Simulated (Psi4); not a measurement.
GeH₂O₂: single-point calculation (part 1 of 2)

System: GeH₂O₂.
Method: TPSSh/def2-SVP, UKS, dispersion D3(BJ) (Psi4 1.11).

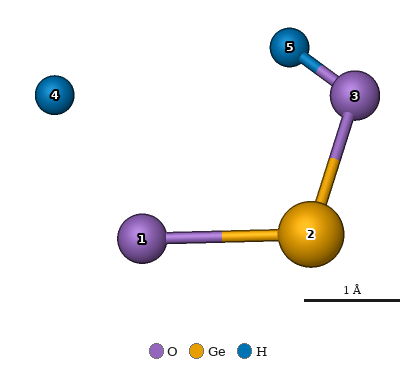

Fig. 1: The input geometry (ball-and-stick view, seen at a tilt; atoms are numbered from 1 in the order of the input). Sticks mark near contacts. Bond lengths as drawn: Ge–O 1.79 Å and H–O 0.96 Å.

**The input (run.py)**
```python
import psi4

psi4.set_memory('1600 MB')
psi4.set_num_threads(1)
psi4.core.set_output_file('run.log', False)

geom = psi4.geometry("""
O     -1.821115    -0.879852     0.323513
Ge    -0.796515    -1.676152     1.556213
O      0.801785    -0.922652     1.271113
H     -0.940900     0.550800    -0.961500
H      0.886285    -0.267152     0.573013
symmetry c1
""")

options = {'basis': 'def2-SVP', 'reference': 'uks', 'guess_mix': True}
psi4.set_options(options)

psi4.set_options({'reference': 'uhf', 'stability_analysis': 'follow', 'max_attempts': 5})
psi4.energy('scf')
psi4.set_options({'reference': 'uks', 'stability_analysis': 'none', 'guess': 'read', 'guess_mix': False})

e_tot, wfn = psi4.energy('tpssh-d3(bj)', return_wfn=True)
print(f'tpssh-d3(bj) energy: {e_tot:.10f} Eh')
```

Machine: 1 thread of Intel Xeon @ 2.50GHz (Skylake/Cascade Lake), 12 GiB of memory available, shared host.

Launch command:
```bash
python run.py
```

**Log**
```
=> Loading Basis Set <=

    Name: DEF2-SVP
    Role: ORBITAL
    Keyword: BASIS

         ---------------------------------------------------------
                                   SCF
                              UHF Reference
                        1 Threads,   1525 MiB Core
         ---------------------------------------------------------

  ==> Geometry <==

    Molecular point group: c1
    Full point group: C1

    Geometry (in Angstrom), charge = 0, multiplicity = 1:

       Center              X                  Y                   Z               Mass
    ------------   -----------------  -----------------  -----------------  -----------------
         O           -1.123989121798     0.532664278364    -0.975067734507    15.994914619570
         GE          -0.099389121798    -0.263635721636     0.257632265493    73.921177761000
         O            1.498910878202     0.489864278364    -0.027467734507    15.994914619570
         H           -0.243774121798     1.963316278364    -2.260080734507     1.007825032230
         H            1.583410878202     1.145364278364    -0.725567734507     1.007825032230

  Running in c1 symmetry.

  Rotational constants: A =      0.43040  B =      0.26008  C =      0.16211 [cm^-1]
  Rotational constants: A =  12902.94826  B =   7796.86350  C =   4860.07023 [MHz]
  Nuclear repulsion =  185.053022511277732

  Charge       = 0
  Multiplicity = 1
  Electrons    = 50
  Nalpha       = 25
  Nbeta        = 25

  ==> Algorithm <==

  SCF Algorithm Type is DF.
  DIIS enabled.
  MOM disabled.
  Fractional occupation disabled.
  Guess Type is SAD.
  Energy threshold   = 1.00e-06
  Density threshold  = 1.00e-06
  Integral threshold = 1.00e-12

  ==> Primary Basis <==

  Basis Set: DEF2-SVP
    Blend: DEF2-SVP
    Number of shells: 30
    Number of basis functions: 70
    Number of Cartesian functions: 75
    Spherical Harmonics?: true
    Max angular momentum: 2

   => Loading Basis Set <=

    Name: (DEF2-SVP AUX)
    Role: JKFIT
    Keyword: DF_BASIS_SCF

  ==> Integral Setup <==

  DFHelper Memory: AOs need 0.019 GiB; user supplied 1.118 GiB.
  SCF_SUBTYPE=INCORE selected. In-core MEM_DF algorithm will be used.
  Using in-core AOs.

  ==> MemDFJK: Density-Fitted J/K Matrices <==

    J tasked:                   Yes
    K tasked:                   Yes
    wK tasked:                   No
    Memory [MiB]:              1144
    Algorithm:                 Core
    Schwarz Cutoff:           1E-12
    Mask sparsity (%):       1.0612
    Fitting Condition:        1E-10

   => Auxiliary Basis Set <=

  Basis Set: (DEF2-SVP AUX)
    Blend: DEF2-UNIVERSAL-JKFIT
    Number of shells: 122
    Number of basis functions: 456
    Number of Cartesian functions: 597
    Spherical Harmonics?: true
    Max angular momentum: 5

  Minimum eigenvalue in the overlap matrix is 3.1050874658E-02.
  Reciprocal condition number of the overlap matrix is 7.9726592784E-03.
    Using symmetric orthogonalization.

  ==> Pre-Iterations <==

  SCF Guess: Superposition of Atomic Densities via on-the-fly atomic UHF (no occupation information).

   -------------------------
    Irrep   Nso     Nmo
   -------------------------
     A         70      70
   -------------------------
    Total      70      70
   -------------------------

  ==> Iterations <==

                           Total Energy        Delta E     RMS |[F,P]|

   @DF-UHF iter SAD: -2220.47518402570222   -2.22048e+03   0.00000e+00
  Mixing beta HOMO/LUMO orbitals (25,26)
   @DF-UHF iter   1: -2224.59943769754591   -4.12425e+00   2.91642e-02 DIIS/ADIIS
   @DF-UHF iter   2: -2225.05407720357061   -4.54640e-01   2.34717e-02 DIIS/ADIIS
   @DF-UHF iter   3: -2225.34523858909779   -2.91161e-01   1.41163e-02 DIIS/ADIIS
   @DF-UHF iter   4: -2225.62487530315775   -2.79637e-01   1.53829e-03 DIIS/ADIIS
   @DF-UHF iter   5: -2225.67043277550965   -4.55575e-02   1.61119e-03 DIIS/ADIIS
   @DF-UHF iter   6: -2225.69287654181426   -2.24438e-02   1.65536e-03 DIIS/ADIIS
   @DF-UHF iter   7: -2225.66165981708946    3.12167e-02   1.55306e-03 DIIS/ADIIS
   @DF-UHF iter   8: -2225.64464633801344    1.70135e-02   1.30432e-03 DIIS/ADIIS
   @DF-UHF iter   9: -2225.64946419508988   -4.81786e-03   1.13595e-03 DIIS/ADIIS
   @DF-UHF iter  10: -2225.65028166652519   -8.17471e-04   8.24783e-04 DIIS/ADIIS
   @DF-UHF iter  11: -2225.66212692707768   -1.18453e-02   7.05830e-04 DIIS/ADIIS
   @DF-UHF iter  12: -2225.66043132365985    1.69560e-03   6.09024e-04 DIIS/ADIIS
   @DF-UHF iter  13: -2225.66834035932470   -7.90904e-03   4.55449e-04 DIIS/ADIIS
   @DF-UHF iter  14: -2225.67014910330545   -1.80874e-03   3.07061e-04 DIIS/ADIIS
   @DF-UHF iter  15: -2225.67158628365269   -1.43718e-03   1.33753e-04 DIIS/ADIIS
   @DF-UHF iter  16: -2225.67194460698920   -3.58323e-04   6.62465e-05 DIIS
   @DF-UHF iter  17: -2225.67205395883457   -1.09352e-04   4.30533e-05 DIIS
   @DF-UHF iter  18: -2225.67211885970983   -6.49009e-05   3.57165e-05 DIIS
   @DF-UHF iter  19: -2225.67215761170928   -3.87520e-05   3.42750e-05 DIIS
   @DF-UHF iter  20: -2225.67223762673666   -8.00150e-05   2.75516e-05 DIIS
   @DF-UHF iter  21: -2225.67231573376830   -7.81070e-05   2.08815e-05 DIIS
   @DF-UHF iter  22: -2225.67237824109361   -6.25073e-05   1.63236e-05 DIIS
   @DF-UHF iter  23: -2225.67240298696697   -2.47459e-05   1.42221e-05 DIIS
   @DF-UHF iter  24: -2225.67241116712876   -8.18016e-06   1.12238e-05 DIIS
   @DF-UHF iter  25: -2225.67242565148490   -1.44844e-05   9.09438e-06 DIIS
   @DF-UHF iter  26: -2225.67243102185330   -5.37037e-06   6.33222e-06 DIIS
   @DF-UHF iter  27: -2225.67243265619118   -1.63434e-06   3.81468e-06 DIIS
   @DF-UHF iter  28: -2225.67243323428329   -5.78092e-07   1.88197e-06 DIIS
   @DF-UHF iter  29: -2225.67243323926550   -4.98221e-09   2.04780e-06 DIIS
   @DF-UHF iter  30: -2225.67243325634854   -1.70830e-08   3.87329e-07 DIIS
  Energy and wave function converged.

    Negative totally symmetric eigenvalue detected: -0.265429
    Wavefunction unstable!
    Lowest UHF->UHF stability eigenvalues:
       A -0.265429

    Rotating orbitals by 0.5 * pi / 2 radians along unstable eigenvector.
    Running SCF again with the rotated orbitals.
   @DF-UHF iter  31: -2225.57475923637548   -2.22557e+03   4.57157e-03 DIIS/ADIIS
   @DF-UHF iter  32: -2225.75139124378666   -1.76632e-01   1.57048e-03 DIIS/ADIIS
   @DF-UHF iter  33: -2225.77396775216812   -2.25765e-02   3.95497e-04 DIIS/ADIIS
   @DF-UHF iter  34: -2225.77567429853070   -1.70655e-03   1.89462e-04 DIIS/ADIIS
   @DF-UHF iter  35: -2225.77596096554225   -2.86667e-04   1.33253e-04 DIIS/ADIIS
   @DF-UHF iter  36: -2225.77625865510254   -2.97690e-04   1.08440e-04 DIIS/ADIIS
   @DF-UHF iter  37: -2225.77656672260264   -3.08068e-04   8.94950e-05 DIIS
   @DF-UHF iter  38: -2225.77712137509297   -5.54652e-04   4.87780e-05 DIIS
   @DF-UHF iter  39: -2225.77717911207583   -5.77370e-05   2.98663e-05 DIIS
   @DF-UHF iter  40: -2225.77720173475063   -2.26227e-05   1.40586e-05 DIIS
   @DF-UHF iter  41: -2225.77720675410865   -5.01936e-06   7.15795e-06 DIIS
   @DF-UHF iter  42: -2225.77720739640699   -6.42298e-07   3.62209e-06 DIIS
   @DF-UHF iter  43: -2225.77720761143428   -2.15027e-07   1.87682e-06 DIIS
   @DF-UHF iter  44: -2225.77720766517177   -5.37375e-08   9.67579e-07 DIIS
    Wavefunction stable under totally symmetric rotations.
    Lowest totally symmetric eigenvalue: 0.019471
    Lowest UHF->UHF stability eigenvalues:
       A 0.019471

    Stability analysis over.

  ==> Post-Iterations <==

   @Spin Contamination Metric:   9.483664966E-01
   @S^2 Expected:                0.000000000E+00
   @S^2 Observed:                9.483664966E-01
   @S   Expected:                0.000000000E+00
   @S   Observed:                0.000000000E+00

    Orbital Energies [Eh]
    ---------------------

    Alpha Occupied:

       1A   -405.237077     2A    -52.162779     3A    -46.263869
       4A    -46.262366     5A    -46.261947     6A    -20.575324
       7A    -20.562039     8A     -7.223038     9A     -5.200933
      10A     -5.198109    11A     -5.194374    12A     -1.677524
      13A     -1.675789    14A     -1.674528    15A     -1.669647
      16A     -1.664578    17A     -1.305160    18A     -1.167801
      19A     -0.723575    20A     -0.618863    21A     -0.529975
      22A     -0.528602    23A     -0.489859    24A     -0.483560
      25A     -0.391844

    Alpha Virtual:

      26A      0.051300    27A      0.064589    28A      0.191290
      29A      0.196841    30A      0.250656    31A      0.291586
      32A      0.492162    33A      0.533161    34A      0.552735
      35A      0.600175    36A      0.611292    37A      0.617359
      38A      0.666179    39A      0.725448    40A      0.882734
      41A      0.947671    42A      1.211290    43A      1.263216
      44A      1.271849    45A      1.309950    46A      1.382290
      47A      1.403605    48A      1.502421    49A      1.605570
      50A      1.630865    51A      1.657476    52A      1.719308
      53A      1.882201    54A      1.938912    55A      2.543276
      56A      2.651071    57A      2.685706    58A      2.728001
      59A      2.741170    60A      2.815974    61A      2.999475
      62A      3.041211    63A      3.046300    64A      3.064624
      65A      3.080277    66A      3.266502    67A      3.332266
      68A      3.393839    69A      3.564128    70A      4.111021

    Beta Occupied:

       1A   -405.236986     2A    -52.162969     3A    -46.263811
       4A    -46.262579     5A    -46.261886     6A    -20.614107
       7A    -20.563450     8A     -7.223163     9A     -5.200960
      10A     -5.197963    11A     -5.194307    12A     -1.678945
      13A     -1.676355    14A     -1.674266    15A     -1.669722
      16A     -1.665749    17A     -1.329548    18A     -1.297174
      19A     -0.731501    20A     -0.654789    21A     -0.633356
      22A     -0.557922    23A     -0.526881    24A     -0.511573
      25A     -0.392991

    Beta Virtual:

      26A      0.047614    27A      0.076219    28A      0.145068
      29A      0.196121    30A      0.254022    31A      0.288903
      32A      0.493745    33A      0.529212    34A      0.553780
      35A      0.599445    36A      0.617273    37A      0.626884
      38A      0.717059    39A      0.784144    40A      0.883347
      41A      0.941712    42A      1.197598    43A      1.206402
      44A      1.251084    45A      1.300132    46A      1.347061
      47A      1.404849    48A      1.490451    49A      1.608321
      50A      1.718838    51A      1.729979    52A      1.767027
      53A      1.913594    54A      1.961330    55A      2.542118
      56A      2.643421    57A      2.680309    58A      2.724754
      59A      2.739623    60A      2.804861    61A      2.914707
      62A      2.928053    63A      3.002263    64A      3.011744
      65A      3.051260    66A      3.248200    67A      3.331929
      68A      3.368284    69A      3.548107    70A      4.110362

    Final Occupation by Irrep:
              A
    DOCC [    25 ]
    SOCC [     0 ]
    NA   [    25 ]
    NB   [    25 ]

  @DF-UHF Final Energy: -2225.77720766517177

   => Energetics <=

    Nuclear Repulsion Energy =            185.0530225112777316
    One-Electron Energy =               -3471.7342232588971456
    Two-Electron Energy =                1060.9039930824471867
    Total Energy =                      -2225.7772076651717725

  UHF NO Occupations:
  HONO-2 :   23  A 1.9985332
  HONO-1 :   24  A 1.9977671
  HONO-0 :   25  A 1.2508164
  LUNO+0 :   26  A 0.7491836
  LUNO+1 :   27  A 0.0022329
  LUNO+2 :   28  A 0.0014668
  LUNO+3 :   29  A 0.0014193

Computation Completed

Properties will be evaluated at   0.000000,   0.000000,   0.000000 [a0]

Properties computed using the SCF density matrix

 Multipole Moments:

 ------------------------------------------------------------------------------------
     Multipole            Electronic (a.u.)      Nuclear  (a.u.)        Total (a.u.)
 ------------------------------------------------------------------------------------
```

The Psi4 run behind this (5 atoms in its input) took 31 s on one thread of Intel Xeon Platinum 8259CL (Skylake/Cascade Lake). The machine was shared with other jobs.
